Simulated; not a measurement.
# Simulated STM of F-SnSn-F chair, 2 layers, AB, part 2 of 3

Wanted: filled- and empty-state images of F-SnSn-F chair, 2 layers, AB.

Plane-wave DFT, PBE-D3(BJ), built-in PAW (the session's first sound run).

So far. Step 2 (Relaxation): The lattice constant a goes from 4.587 to 4.983 Å.

## (3) Images and spectra

This step: plane-wave DFT, PBE-D3(BJ), built-in PAW; Tersoff-Hamann images.

In the Tersoff-Hamann model the current follows the density of the states between the Fermi level and the bias, at the tip's place. That density is a faint tail, so the mesh is dense, empty bands are added and converged tightly, and narrow windows give the spectrum.

The cell differs from the one that the last finished run ended in (c 55.793 → 25.282 Å).

File input.yaml:

```yaml
crystal:
  lattice:
    - [4.9827405841, 0.0, 0.0]
    - [-2.4913702921, 4.3151799263, 0.0]
    - [0.0, 0.0, 25.2824361002]
  atoms:
    - { symbol: F, position: [0.6666666667, 0.3333333333, 0.3362017792] }
    - { symbol: Sn, position: [0.6666666667, 0.3333333333, 0.4139059306] }
    - { symbol: Sn, position: [0.3333333333, 0.6666666667, 0.4336818183] }
    - { symbol: F, position: [0.3333333333, 0.6666666667, 0.5144633056] }
    - { symbol: F, position: [0.0, 0.0, 0.4855366944] }
    - { symbol: Sn, position: [0.0, 0.0, 0.5663181817] }
    - { symbol: Sn, position: [0.6666666667, 0.3333333333, 0.5860940694] }
    - { symbol: F, position: [0.6666666667, 0.3333333333, 0.6637982208] }
kpoints:
  mp_grid: { grid: [18, 18, 1] }
hamiltonian:
  xc: pbe
  dispersion: d3bj
scf:
  occupations: { method: fermi_dirac, width: 0.05 }
  convergence: { dr2_threshold: 1.0e-09 }
  n_extra_bands: 15
efield:
  axis: 3
  dipole_correction: true
  ramp_position: 0.97
  ramp_width: 0.06
output:
  band_densities:
    - { e_range: [-0.8, 0] }
    - { e_range: [-2.0, 0] }
    - { e_range: [-3.0, 0] }
    - { e_range: [0, 0.8] }
    - { e_range: [0, 2.0] }
    - { e_range: [0, 3.0] }
    - { e_range: [-3.0, -2.8] }
    - { e_range: [-2.8, -2.6] }
    - { e_range: [-2.6, -2.4] }
    - { e_range: [-2.4, -2.2] }
    - { e_range: [-2.2, -2.0] }
    - { e_range: [-2.0, -1.8] }
    - { e_range: [-1.8, -1.6] }
    - { e_range: [-1.6, -1.4] }
    - { e_range: [-1.4, -1.2] }
    - { e_range: [-1.2, -1.0] }
    - { e_range: [-1.0, -0.8] }
    - { e_range: [-0.8, -0.6] }
    - { e_range: [-0.6, -0.4] }
    - { e_range: [-0.4, -0.2] }
    - { e_range: [-0.2, 0.0] }
    - { e_range: [0.0, 0.2] }
    - { e_range: [0.2, 0.4] }
    - { e_range: [0.4, 0.6] }
    - { e_range: [0.6, 0.8] }
    - { e_range: [0.8, 1.0] }
    - { e_range: [1.0, 1.2] }
    - { e_range: [1.2, 1.4] }
    - { e_range: [1.4, 1.6] }
    - { e_range: [1.6, 1.8] }
    - { e_range: [1.8, 2.0] }
    - { e_range: [2.0, 2.2] }
    - { e_range: [2.2, 2.4] }
    - { e_range: [2.4, 2.6] }
    - { e_range: [2.6, 2.8] }
    - { e_range: [2.8, 3.0] }
  band_residual_tolerance: 0.0001
  dos: { projected: true, e_range: [-5, 4] }
  write_potential: true
  write_density: true
  volumetric_format: npy
basis:
  ecutwfc: "600 eV"
```

Run with:

```bash
$ dft run input.yaml --threads 4 --pin off --max-ram 12288MiB --backend cpu --events-out ev --progress --plain --runs-dir out
```

Numbers of over 12 decimals in the logs are rounded to 6 here.

Output:

```text
[...]
Crystal: 8 atoms, lattice volume = 543.608 Å³
Basis set: ecut = 600 eV, 18041 PW (Γ)
Bands: 57, of which v1, the nominal top of the filled ones, is band 42 counted from 1 (41 counted from 0)
Symmetry: 6 space group operations
k-points: 37 of 324 (time reversal used)
[...]
SCF iter   1: F=—  HF=-27331.619633 eV  |F-HF|=—  |Δ(HF+E_count)|=         —  Δρ=2.71e-3  dr2=9.59e-2  ethr=1.77e-3  p=0.000 e·Å  D=7.07e-14 V/Å  ΔV_dip=-0.00 eV  dr2_dipole=1.47e-9  V_vac-E_F(+/−)=7.13/7.13 eV  ⟨swp⟩=9.3  Hψ=11068  notcnv=0  defer=97
efield: sawtooth ramp at fractional position 0.9700 (set: `efield.ramp_position`, or a place that a band, a saddle search or an elastic batch's reference lends), width 0.0600; the density the first Hamiltonian is built on has a dipole p = 0.000 e·Å; the dipole correction subtracts the counter field D = 7.07e-14 V/Å, which shifts the + side's vacuum level by -0.00 eV against the − side's; the planar-averaged density in the ramp window peaks in size at 2.4e-6 e/Å³
[...]
SCF iter   2: F=—  HF=-27331.668571 eV  |F-HF|=—  |Δ(HF+E_count)|=   4.89e-2  Δρ=4.94e-3  dr2=3.08e-1  ethr=1.14e-4  p=-0.000 e·Å  D=-5.50e-5 V/Å  ΔV_dip=0.00 eV  dr2_dipole=1.51e-7  V_vac-E_F(+/−)=6.55/6.55 eV  ⟨swp⟩=3.9  Hψ=4633  notcnv=0  defer=294
[...]
SCF iter  10: F=-27331.604858 eV  HF=-27331.604858 eV  |F-HF|=2.91e-10  |Δ(HF+E_count)|=   7.74e-9  Δρ=1.15e-7  dr2=3.71e-11  ethr=1.19e-12  p=0.000 e·Å  D=1.36e-8 V/Å  ΔV_dip=-0.00 eV  dr2_dipole=7.35e-14  V_vac-E_F(+/−)=6.88/6.88 eV  ⟨swp⟩=20.7  Hψ=10929  notcnv=0
SCF 1 converged in 10 iterations: F = -27331.604858 eV  dr2 = 3.71e-11
[...]
SCF converged after 10 iterations
Free energy (F): -27331.604858 eV
[...]
Internal energy: -27331.600214 eV  (E = F + TS)
E sigma→0 (E₀):  -27331.602536 eV
Entropy (-TS):   -0.004644 eV (-0.580 meV/atom)
Fermi energy:    -2.570425 eV
Dipole field:    D = -0.000000 V/Å  (p = -0.000001 e·Å, saw-weighted, corrected)
Work function:   Φ+ = 6.8819 eV   Φ− = 6.8819 eV
Levels:          The Fermi level and band energies are counted from a zero that moves with the ramp; work functions are not
[...]
--- Band table (eV; the first three rows and the last of 37) ---
  k-point 0: bands = [... 38 lower, -3.7285, -3.3081, -2.7645, -2.7645, -2.5931, -2.5931, -1.3421, -0.1572, ... 11 higher]
  k-point 1: bands = [... 38 lower, -3.9515, -3.6189, -2.7994, -2.6146, -2.5362, -2.2724, -1.2991, -0.1458, ... 11 higher]
  k-point 2: bands = [... 38 lower, -4.3463, -4.1018, -2.8930, -2.6745, -2.1291, -1.7885, -1.1625, -0.1074, ... 11 higher]
  k-point 36: bands = [... 38 lower, -5.7189, -5.7189, -3.9671, -3.9671, 0.3375, 0.9195, 0.9195, 1.5749, ... 11 higher]
--- Band densities, each state counted as filled ---
  window                                       electrons  max residual (eV)  cut levels
  e_range: [-0.8, 0]                            1.864198             4.7e-6           0
  e_range: [-2, 0]                              4.358025             4.7e-6           0
  e_range: [-3, 0]                              6.395062             4.7e-6           0
  e_range: [0, 0.8]                             0.296296             3.9e-5           0
  e_range: [0, 2]                               2.858025             3.9e-5           0
  e_range: [0, 3]                               6.117284             3.9e-5           0
  e_range: [-3, -2.8]                           0.962963             3.8e-6           0
  e_range: [-2.8, -2.6]                         0.444444             3.7e-6           0
  e_range: [-2.6, -2.4]                         0.259259             3.7e-6           0
  e_range: [-2.4, -2.2]                         0.222222             1.4e-6           0
  e_range: [-2.2, -2]                           0.148148             1.3e-6           0
  e_range: [-2, -1.8]                           0.111111             3.4e-6           0
  e_range: [-1.8, -1.6]                         0.074074             1.5e-6           0
  e_range: [-1.6, -1.4]                         0.074074             1.1e-6           0
  e_range: [-1.4, -1.2]                         0.728395             1.3e-6           0
  e_range: [-1.2, -1]                           0.672840             4.0e-6           0
  e_range: [-1, -0.8]                           0.833333             4.0e-6           0
  e_range: [-0.8, -0.6]                         0.635802             4.0e-6           0
  e_range: [-0.6, -0.4]                         0.648148             4.0e-6           0
  e_range: [-0.4, -0.2]                         0.407407             3.9e-6           0
  e_range: [-0.2, 0]                            0.172840             4.7e-6           0
  e_range: [0, 0.2]                             0.037037             4.9e-6           0
  e_range: [0.2, 0.4]                           0.074074             3.8e-5           0
  e_range: [0.4, 0.6]                           0.037037             3.9e-5           0
  e_range: [0.6, 0.8]                           0.148148             2.9e-5           0
  e_range: [0.8, 1]                             0.037037             2.9e-5           0
  e_range: [1, 1.2]                             0.259259             3.4e-5           0
  e_range: [1.2, 1.4]                           0.395062             2.5e-5           0
  e_range: [1.4, 1.6]                           0.703704             3.2e-5           0
  e_range: [1.6, 1.8]                           0.574074             2.4e-5           0
  e_range: [1.8, 2]                             0.592593             2.0e-5           0
  e_range: [2, 2.2]                             0.703704             1.5e-5           0
  e_range: [2.2, 2.4]                           0.592593             2.9e-5           0
  e_range: [2.4, 2.6]                           0.709877             3.3e-5           0
  e_range: [2.6, 2.8]                           0.722222             3.5e-5           0
  e_range: [2.8, 3]                             0.530864             3.5e-5           0
```

The job ended after 82 s (4 threads of Arm Neoverse V1, shared host; peak memory 2.7 GiB).

In the SCF lines HF is the Harris–Foulkes energy and dr2 the Hartree energy of the density residual, in eV; the loop may stop once dr2 is under the threshold and the program's other checks hold. Hψ counts applications of the Hamiltonian.

This step gave:

```
energy at zero smearing   : -27331.6025 eV
work function, upper face : 6.882 eV
dipole along the normal   : -6.24e-7 e·Å
decay constant at -0.8 V  : 1.694 Å⁻¹
decay constant at -2 V    : 1.609 Å⁻¹
decay constant at -3 V    : 1.653 Å⁻¹
decay constant at +0.8 V  : 1.294 Å⁻¹
decay constant at +2 V    : 1.228 Å⁻¹
decay constant at +3 V    : 1.152 Å⁻¹
```

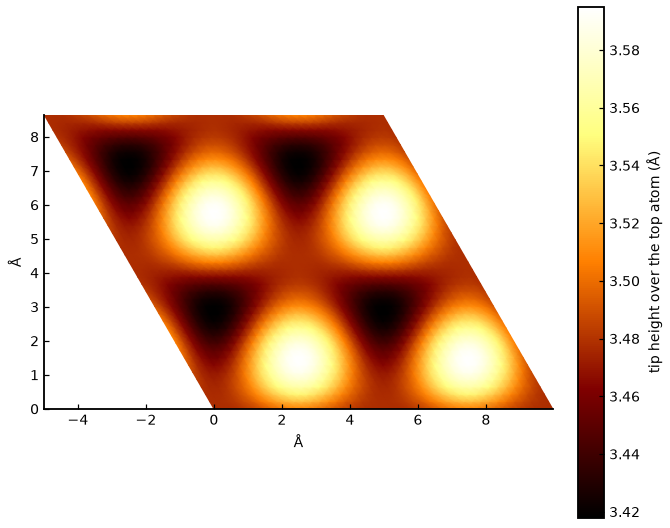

Tip height over the top atom over a1 and a2. Constant current at the density 2.659e-08 e/Å^3, sample bias +0.8 V. The cell is repeated, with its origin at the lower left corner.

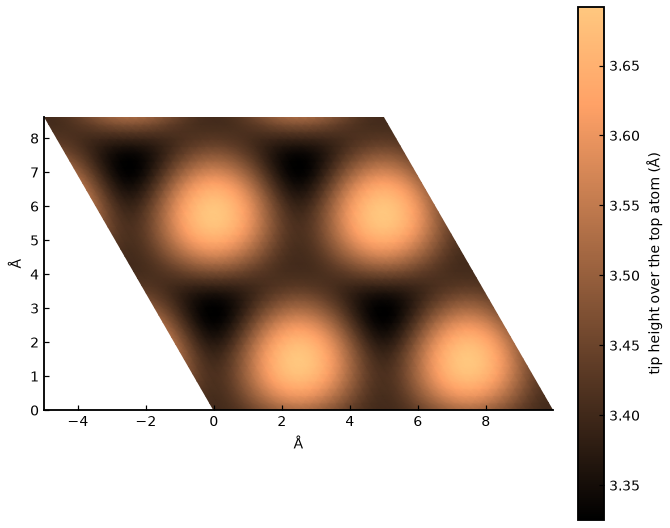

Tip height over the top atom over a1 and a2. Constant current at the density 1.135e-06 e/Å^3, sample bias +2 V. The cell is repeated, with its origin at the lower left corner.

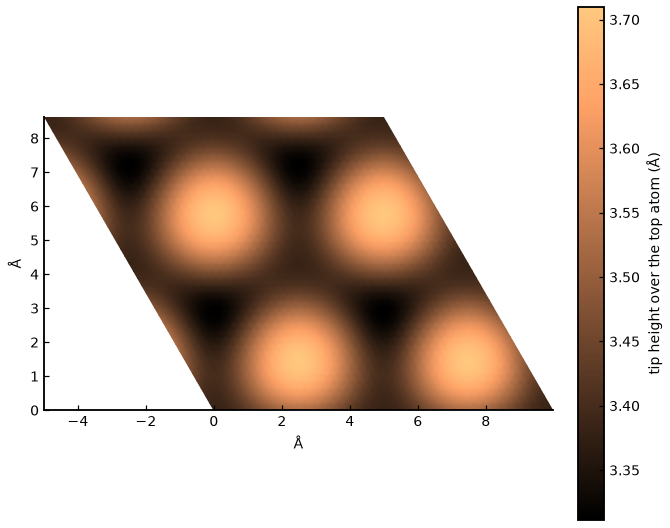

Tip height over the top atom over a1 and a2. Constant current at the density 5.774e-06 e/Å^3, sample bias +3 V. The cell is repeated, with its origin at the lower left corner.

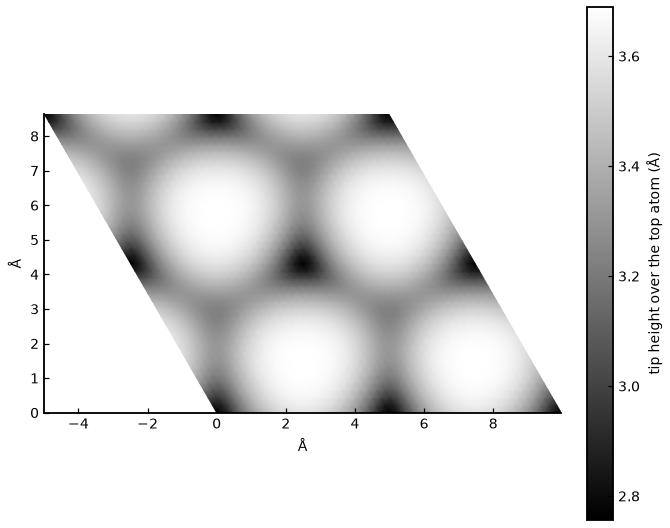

Tip height over the top atom over a1 and a2. Constant current at the density 3.571e-08 e/Å^3, sample bias -2 V. The cell is repeated, with its origin at the lower left corner.

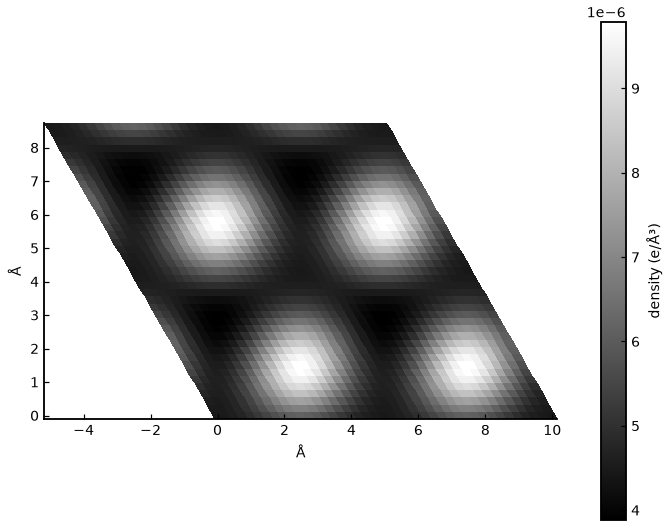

Density over a1 and a2. Constant height 3.5 Å over the top atom, sample bias +3 V. The cell is repeated, with its origin at the lower left corner.

Table of local density of states 4 A over the top atom by energy, zero at the Fermi level; values in e/(Å³ eV):

```
energy (eV)  mean over the cell  over F (atom 8)  over Sn (atom 7)
      -2.90              6.4e-8           1.4e-7            1.4e-7
      -2.50              2.0e-8           4.7e-8            4.7e-8
      -2.30              1.6e-8           3.8e-8            3.8e-8
      -1.90              8.5e-9           2.0e-8            2.0e-8
      -1.50              5.3e-9           1.3e-8            1.3e-8
      -1.10              5.4e-9           8.7e-9            8.7e-9
      -0.90              3.1e-9           2.5e-9            2.5e-9
      -0.50              1.8e-9           1.6e-9            1.6e-9
      -0.10             2.3e-10          3.4e-11           3.4e-11
       0.10             8.0e-10          6.0e-10           6.0e-10
       0.50              4.9e-9           5.1e-9            5.1e-9
       0.90              1.4e-8           1.7e-8            1.7e-8
       1.10              1.0e-7           1.4e-7            1.4e-7
       1.50              4.9e-7           7.4e-7            7.4e-7
       1.90              3.4e-7           5.5e-7            5.5e-7
       2.30              5.7e-7           1.1e-6            1.1e-6
       2.50              2.7e-6           3.7e-6            3.7e-6
       2.90              1.6e-6           2.6e-6            2.6e-6
```

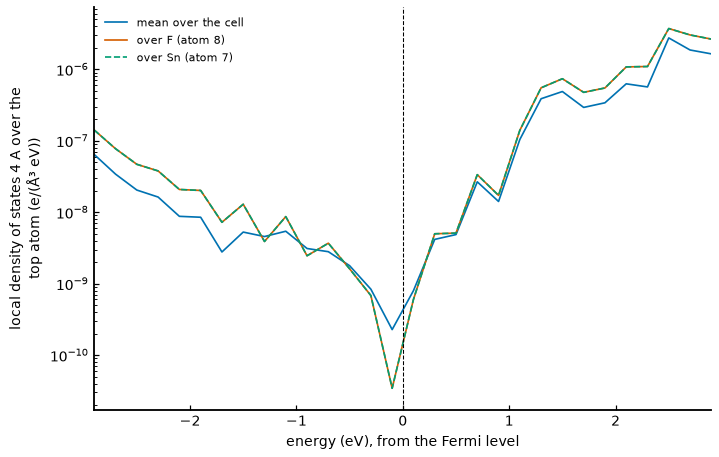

Local density of states 4 A over the top atom against energy.

States from -0.8 to 0 eV. Table of planar mean of the window's density by height over the top atom:

```csv
height over the top atom (Å),planar mean of the window's density (e/Å³)
1.50,1.1e-5
1.75,4.1e-6
2.00,1.6e-6
2.25,6.1e-7
2.50,2.4e-7
2.75,9.4e-8
3.00,3.8e-8
3.25,1.5e-8
3.50,6.3e-9
3.75,2.6e-9
4.00,1.1e-9
4.25,4.9e-10
4.50,2.1e-10
4.75,9.6e-11
5.00,4.3e-11
5.25,2.0e-11
5.50,9.2e-12
5.75,4.3e-12
6.00,2.0e-12
6.25,9.6e-13
6.50,4.6e-13
6.75,2.2e-13
```

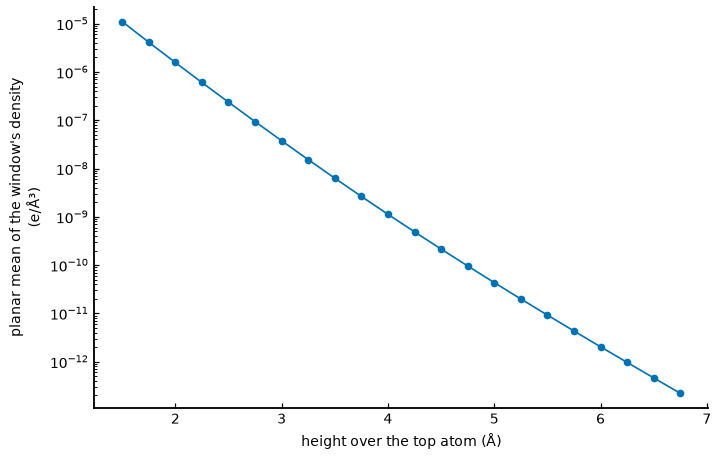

Planar mean of the window's density, plotted against height over the top atom.

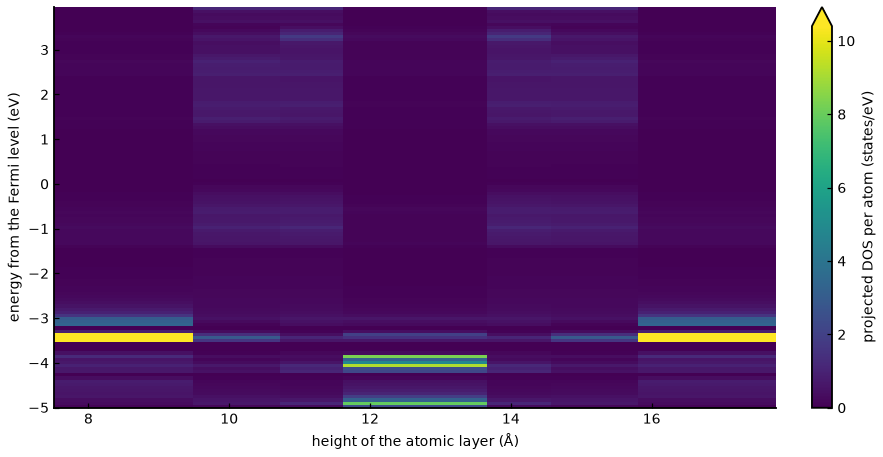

Projected DOS per atom over height of the atomic layer and energy from the Fermi level. Layers: F Sn Sn F F Sn Sn F from below.

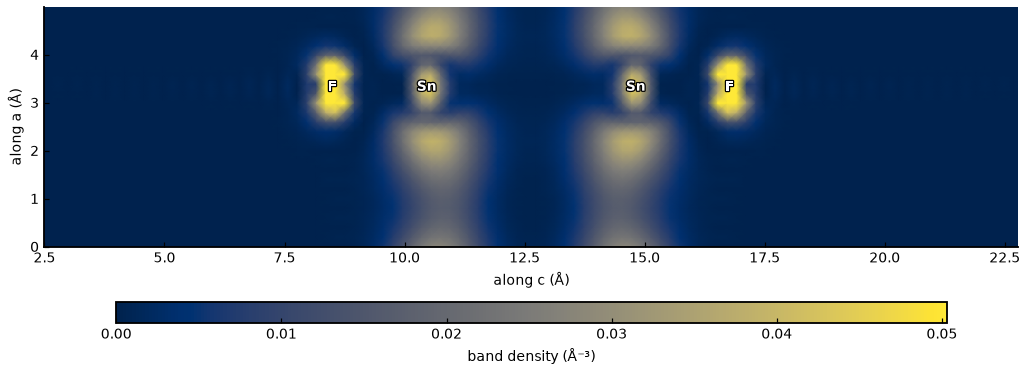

Band density in the ca plane at fractional y = 0.333, with atoms of F and Sn within 0.2 Å of it. The far vacuum is left out of the map.

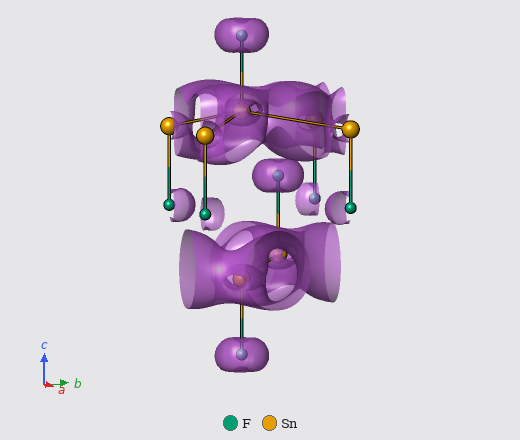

Surface of band density = 0.015 Å⁻³, which holds about 70 % of the integral of its size.

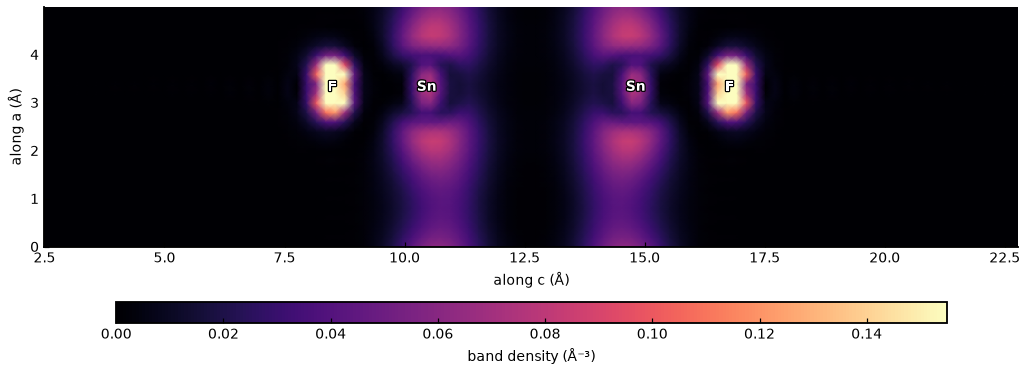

Band density in the ca plane at fractional y = 0.333, with atoms of F and Sn within 0.2 Å of it. The far vacuum is left out of the map.

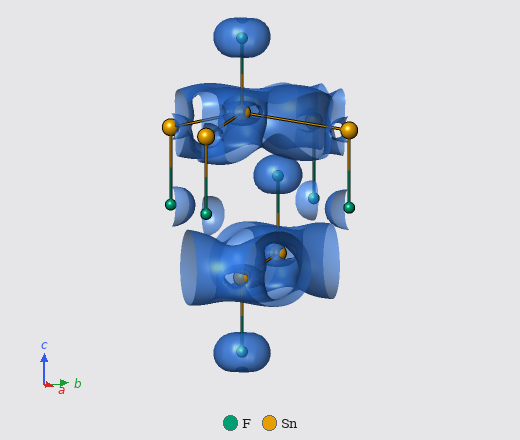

Surface of band density = 0.033 Å⁻³, which holds about 70 % of the integral of its size.

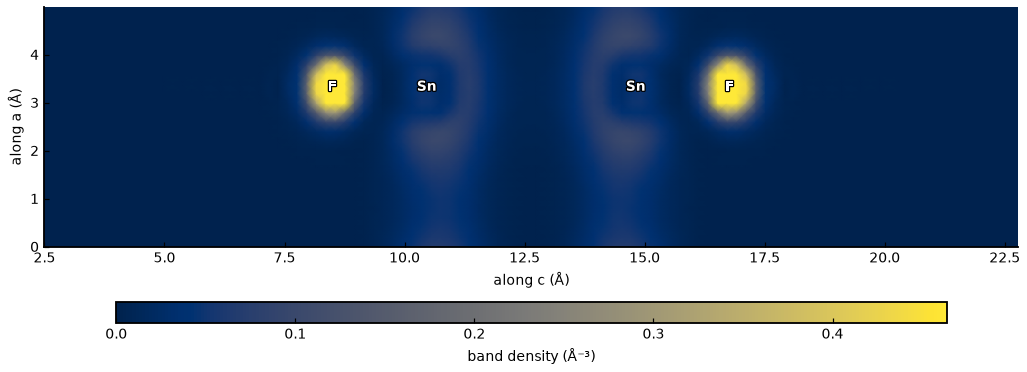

Band density in the ca plane at fractional y = 0.333, with atoms of F and Sn within 0.2 Å of it. The far vacuum is left out of the map.

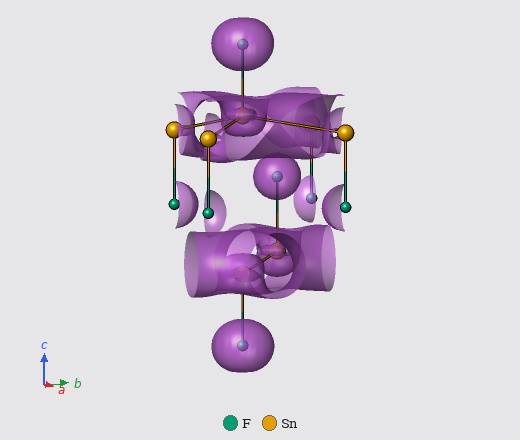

Surface of band density = 0.047 Å⁻³, which holds about 70 % of the integral of its size.

By hand: a state at energy E under a flat barrier decays with κ = 0.512 √(barrier in eV) Å⁻¹. For the window at +0.8 V the mean barrier is 6.88 − (+0.40) = 6.48 eV, so κ = 1.30 Å⁻¹ for states at the zone centre; the fit gives 1.29 Å⁻¹. The two agree.

Over the biases and setpoints the corrugation runs from 0.18 to 1.0 Å.

(Part 2 of 3 ends here.)

[Logs are printed without paths, hosts, clocks, repeated set-up lines and the standing remarks that a program may print on its own settings, such as how far it seeks lower states.]

[Hosts, paths, dates, database ids (printed as entryN), source tags and the programs' standing remarks are cut or masked in the printed files.]
